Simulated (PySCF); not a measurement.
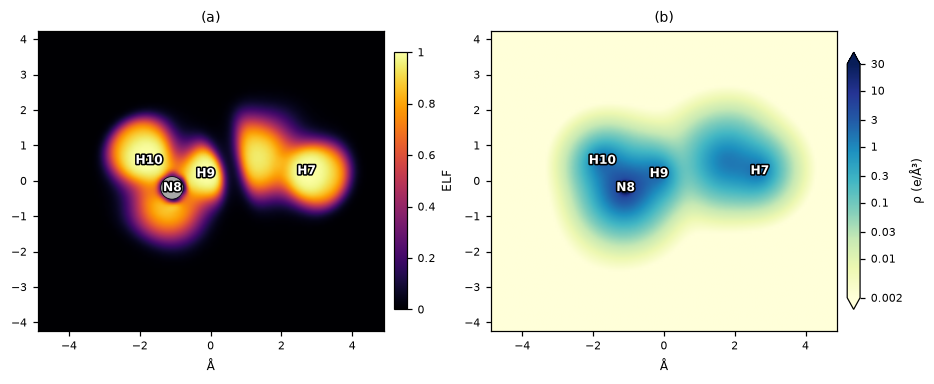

*CO2···NH3···NH3 (SMILES O=C=O.N.N). (a) ELF; (b) total electron density on the plane of atoms H9, N8 and H10. Grey discs cover the atomic cores in the ELF map.*

Geometry: PBE0-D3(BJ)/def2-SVPD.

Level of theory: PySCF, wB97M-D3(BJ)/def2-TZVPD, SCF density, gas phase.

```yaml
atoms:
  - { symbol: O, position_ang: [0.1626, 1.6411, 0.3843] }
  - { symbol: C, position_ang: [-0.1971, 0.5471, 0.5098] }
  - { symbol: O, position_ang: [-0.4970, -0.5754, 0.5602] }
  - { symbol: N, position_ang: [-2.3116, -1.9690, 2.8730] }
  - { symbol: H, position_ang: [-1.7703, -1.9121, 2.0136] }
  - { symbol: H, position_ang: [-1.7708, -2.5175, 3.5350] }
  - { symbol: H, position_ang: [-3.1580, -2.4918, 2.6684] }
  - { symbol: N, position_ang: [-1.9212, 1.1263, 2.6524] }
  - { symbol: H, position_ang: [-2.1984, 0.1815, 2.9328] }
  - { symbol: H, position_ang: [-1.5098, 1.5836, 3.4608] }
  - { symbol: H, position_ang: [-2.7665, 1.6410, 2.4229] }
```

**What do the fields say about this system?**

- The plane passes through H and N nuclei.
- N–H (1.02 Å): ρ is about 2.9 e/Å³ halfway; the ELF climbs to about 1 towards the hydrogen, as it does in any bond to H: a covalent bond by its length.
- The ELF also peaks beside N4, away from the bonds: lone-pair regions.

Time and hardware: the PySCF run behind this (11 atoms in its input) took 99 s on one thread of Arm Neoverse V2, with a peak memory of 0.84 GiB. The host was shared with other jobs.
